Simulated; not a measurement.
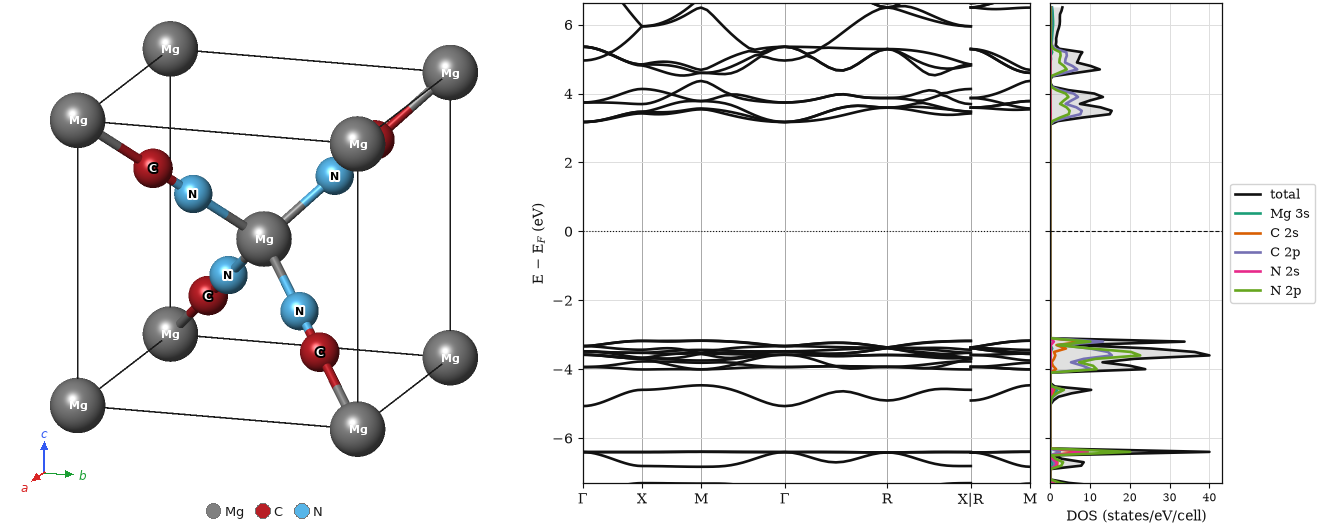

Band structure and density of states, beside the structure. Energies are counted from the Fermi level. The partial curves are projected on Löwdin-orthogonalised atomic shells.

System: MgC$_{2}$N$_{2}$, space group P-43m (No. 215), 10 atoms in the cell.

DFT PBE, scalar-relativistic, plane waves, PAW, no spin polarisation, 4×4×4 k mesh, 420 eV cutoff, Gaussian smearing of 0.02 eV.

Q: What does the band structure say about the gap?

A: The bands leave a gap. The gap along this path is 6.35 eV and indirect, from the valence-band top at M to the conduction-band bottom at Γ; the smallest direct gap is 6.48 eV, between Γ and R.

Q: What are the direct gaps at R, X and M?

A: The direct gaps are 6.96 eV at R, 6.60 eV at X and 6.71 eV at M.

The structure is an invented one, so it need not be a known or stable phase.

Time and hardware: the PBE single point behind this (10 atoms in its input) took 6.4 min of wall time on one thread of Arm Neoverse N1, with a peak memory of 0.82 GiB. The host was shared with other jobs. The program was a development build.
